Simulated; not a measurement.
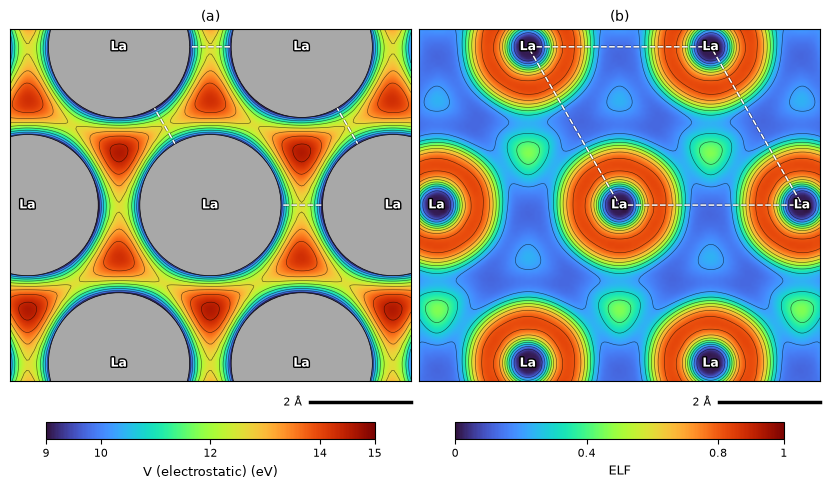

Figure 1: La. (a) electrostatic potential (local pseudopotential plus Hartree) felt by an electron; (b) electron localisation function on the (001) plane of the conventional cell. Grey discs cover the atomic cores in the potential map.

Space group P6₃/mmc; a generated structure, not necessarily the stable one; built by placing these elements on a known structure type; computed pressure about 2 GPa in this cell.

Theory: DFT PBEsol, scalar-relativistic, plane waves, PAW.

In a PAW calculation such maps are meaningful between the atoms, not at the nuclei.

Question: Interpret the plot.

Answer:
- The section cuts through La sites.
- La–La (3.62 Å): the ELF is about 0.15 at the midpoint: no localised pair shows between them.
- The features right at La lie inside the PAW spheres, where the map follows smoothed inner orbitals and isn't to be read closely.
- Outside the cores the potential energy rises away from the atoms and is highest about 2.1 Å from the nearest atoms; its zero is arbitrary.

Question: Does the calculation make it a metal, or give it a gap?

Answer: It is gapless in this calculation (a metal or semimetal).

Timing: the PBEsol single point behind this (4 atoms in its input) took 4.9 s (wall time) on 4 threads of Intel Xeon at 2.7 GHz, with a peak memory of 0.57 GiB. Launch command: `dft run input.yaml --threads 4 --pin off --max-ram 10240MiB --backend cpu --events-out ev --progress --plain --runs-dir out`. The host was shared, and the program was a development build.
